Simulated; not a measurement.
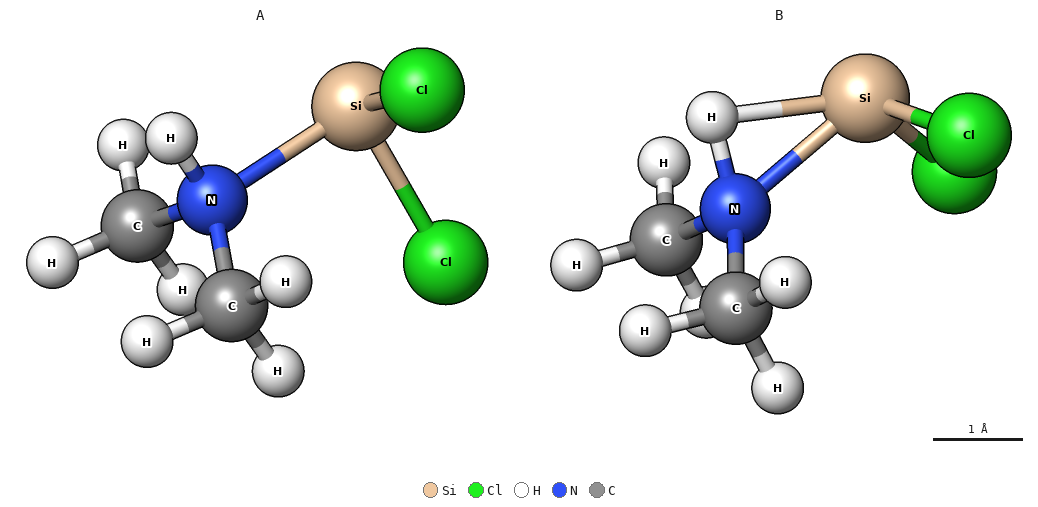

Two geometries of C2H7Cl2NSi (started from a transition state, displaced along its imaginary mode), drawn at one scale. One is the start of a relaxation, the other its converged end. A ball-and-stick model, seen from a free direction.

Level of theory: RKS PBE0-D4/def2-TZVP. Settings: force threshold 0.005 eV/Å; at most 200 steps.

Question: Which one is relaxed?

Answer: Structure A is the relaxed one. The atom that moves furthest after the best rigid fit is a Cl atom (1.25 Å). By element the largest moves are Cl 1.25 Å, H 0.54 Å, Si 0.35 Å, C 0.25 Å, N 0.11 Å. Some distances before and after: H–Si 1.814 → 2.450 Å, N–Si 1.967 → 2.049 Å, Cl–Si 2.066 → 2.144 Å, H–N 1.074 → 1.018 Å. Among the angles between lasting bonds that change: Si–N–H 65.8° → 100.6°, H–N–C 131.0° → 108.0°, Cl–Si–N 104.8° → 92.6°. Among other motions, groups turn about N–Si by about 40°. Over 13 accepted moves (14 points after the start) the energy falls by 1.163 eV. The largest force component goes from 2.4 to 0.0042 eV/Å. The line search rejected the trial step at point 8 of the run, counted from 0.

A run of the PBE0-D4/def2-TZVP calculation behind this (13 atoms in its input) took 51 s on one NVIDIA H100 GPU, with 2 threads of AMD EPYC 7R13. Launch command: `dft run in.yaml --threads 2 --pin off --events-out ev --progress --plain --max-ram 31744MiB --backend cuda --devices 0, --max-vram 18GiB`. The host and GPU were shared, and the program was a development build.
